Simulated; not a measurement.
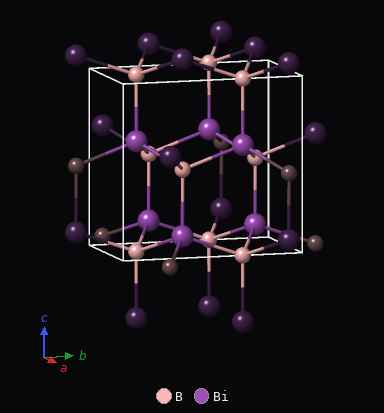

The image is a ball-and-stick drawing of a crystal, viewed slightly off an axis. The frame is the conventional unit cell; atoms at its boundary are shown with their periodic copies. Atoms outside the box are added where they are bonded to one inside, in fainter colours.

BiB, space group Cmc2_1 (No. 36), a = 4.020 Å, b = 6.695 Å, c = 6.375 Å, α = 90.00°, β = 90.00°, γ = 90.00°. Source of the structure: a structure type filled with these elements by a generator (whether the compound takes this form wasn't checked). The cell was then strained or its atoms displaced on purpose. The program was used for an electronic-structure calculation on it.

This one geometry was computed with an electronic-structure code (DFT, plane waves, PAW) at three levels of theory: HSE06, PBE and r2SCAN. It was relaxed with r2SCAN and then strained.

**Which level gives the highest pressure at this volume, and what does that say about its equilibrium volume?**

Highest: PBE (-1.5 GPa), which points to the largest equilibrium volume. Lowest, with the smallest volume: HSE06 (-4.5 GPa). Levels within 0.5 GPa of each other can't be told apart.

**How does the band gap change with the level of theory?**

PBE: a gap of 0.06 eV, indirect; HSE06: a gap of 0.07 eV, direct; r2SCAN: a gap of 0.16 eV, indirect.

**Collect the results in a table.**

| level | cutoff (eV) | k-mesh of the run's cell | gap (eV) | pressure (GPa) |
| --- | --- | --- | --- | --- |
| HSE06 | 420 | 6×6×4 | 0.07 | -4.5 |
| PBE | 420 | 8×8×4 | 0.06 | -1.5 |
| r2SCAN | 500 | 8×8×4 | 0.16 | -2.8 |

Gaps are taken on the k-mesh, the band path or extra points of each run.

Wall time of the runs with 4 atoms in the input: PBE single point, 5 s; r2SCAN single point, 13 s; HSE06 single point, 2.2 min. They ran on 2 threads (processor not recorded). This isn't a like-for-like benchmark. The program was a development build.
